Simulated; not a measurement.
## Molecular dynamics of GaSnH5Te2O

GaSnH5Te2O, set up with RKS PBE, rpa/def2-SVP.

The geometry comes from this level: PBE0-D4/def2-TZVP.

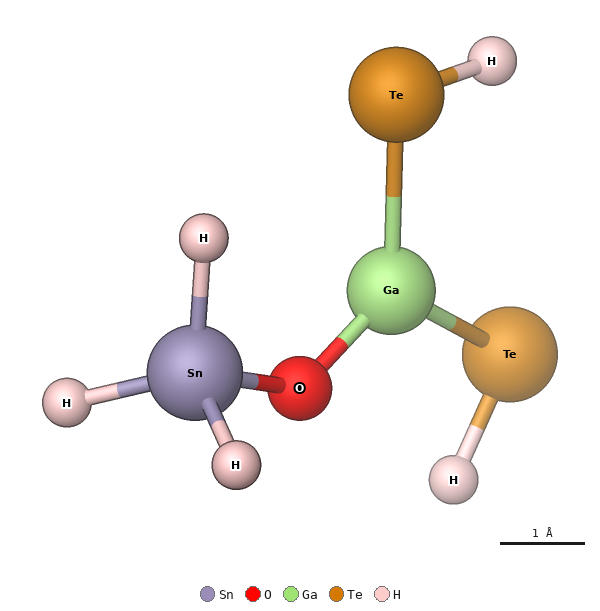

The structure as given in the input (ball-and-stick view, seen at an oblique angle). Sticks mark near contacts.

## Input
```yaml
crystal:
  periodic: [false, false, false]
  atoms:
    - {symbol: Sn, position_ang: [-2.231119, -0.044417, -0.207704]}
    - {symbol: O, position_ang: [-0.379413, -0.010376, -0.855208]}
    - {symbol: Ga, position_ang: [1.151130, 0.021672, 0.035769]}
    - {symbol: Te, position_ang: [3.283534, 0.063545, -1.302006]}
    - {symbol: Te, position_ang: [1.091444, 0.021685, 2.567267]}
    - {symbol: H, position_ang: [-2.165108, -0.029804, 1.503298]}
    - {symbol: H, position_ang: [-2.917956, -1.482751, -0.809106]}
    - {symbol: H, position_ang: [-2.977482, 1.354247, -0.831189]}
    - {symbol: H, position_ang: [2.396000, 0.048755, -2.701727]}
    - {symbol: H, position_ang: [2.748960, 0.057435, 2.600606]}
basis:
  gaussian: {orbitals: def2-SVP}
hamiltonian: {xc: {name: PBE}}
correlation: {method: rpa}
md: {timestep: 2 fs, n_steps: 20, ensemble: nve, temperature: 1000, initial_velocities: maxwell_boltzmann, seed: 188}
```

Machine: 2 CPU threads, shared host.

Launch command:
```bash
dft run in.yaml --threads 2 --pin off --events-out ev --progress --plain --max-ram 20480MiB --backend cpu
```

## Log
```
Error: forces are implemented only for Hartree–Fock and Kohn–Sham states of molecules, for MP2, coupled cluster and FCI on these and for active spaces without a correction or with SC-NEVPT2: ask for no forces
```

## Outcome

```csv
quantity,value
outcome,refused by the program
```

## Diagnosis

The program refused the input: “forces are implemented only for Hartree–Fock and Kohn–Sham states of molecules, for MP2, coupled cluster and FCI on these and for active spaces without a correction or with SC-NEVPT2: ask for no forces”

Run time: the run behind this (10 atoms in its input) lasted 0.05 s of wall time on 2 threads of AMD EPYC 7R13. The machine was shared, so the time is rough. The program was a development build.
